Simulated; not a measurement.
Consider C₃H₉Al.

Input file:

```
crystal:
  periodic: [false, false, false]
  atoms:
    - {symbol: Al, position_ang: [-0.559673, -0.082134, -0.342660]}
    - {symbol: C, position_ang: [0.723711, 0.114131, 1.424586]}
    - {symbol: C, position_ang: [-0.583958, -1.907417, -0.169353]}
    - {symbol: H, position_ang: [0.507174, -0.993275, 0.672628]}
    - {symbol: C, position_ang: [-0.339830, 1.486218, -1.476752]}
    - {symbol: H, position_ang: [-0.010044, 0.650026, 2.035335]}
    - {symbol: H, position_ang: [1.269586, -0.532742, 2.117231]}
    - {symbol: H, position_ang: [1.445890, 0.824838, 1.014819]}
    - {symbol: H, position_ang: [-0.700720, -2.651476, -0.956667]}
    - {symbol: H, position_ang: [-0.868495, -2.317731, 0.802843]}
    - {symbol: H, position_ang: [-0.928926, 1.390516, -2.392769]}
    - {symbol: H, position_ang: [0.707696, 1.621037, -1.761938]}
    - {symbol: H, position_ang: [-0.662312, 2.398210, -0.967102]}
basis:
  gaussian: {orbitals: def2-TZVPP}
hamiltonian: {xc: pbe0, dispersion: d4}
output: {orbitals: {seedname: orbitals}}
```

Run with:

```sh
dft run in.yaml --threads 4 --pin off --events-out ev --progress --plain --max-ram 9574MiB
```

A transition-state structure; geometry: PBE0-D4/def2-TZVP.

The calculation used RKS PBE0-D4/def2-TZVPP.

### What will maps of the electron density and electron localisation function show?

C–Al (1.83 Å): the density is about 0.81 e/Å³ at the midpoint; the ELF peaks at about 0.90 between the atoms, as expected for a shared but strongly polarised pair.
C–H (1.09 Å): ρ at the midpoint is about 1.9 e/Å³; the ELF climbs to about 1 towards the hydrogen, as it does in any bond to H: a covalent bond by its length.
C–Al (1.95 Å): the density is about 0.72 e/Å³ at the midpoint; the ELF peaks at about 0.95 between the atoms: a shared but strongly polarised pair.

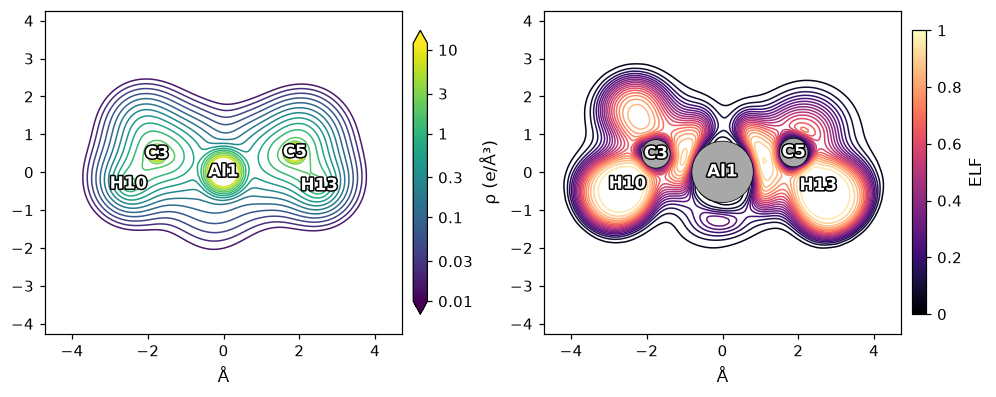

Computed electron density and electron localisation function on the plane of atoms Al1, C5 and H13, in this order. Grey discs cover the atomic cores in the ELF map. 

Cost: a run of the PBE0-D4/def2-TZVPP calculation behind this (13 atoms in its input) took 2.3 s of wall time on 4 threads of Arm Neoverse V2. The host was shared, and the program was a development build.
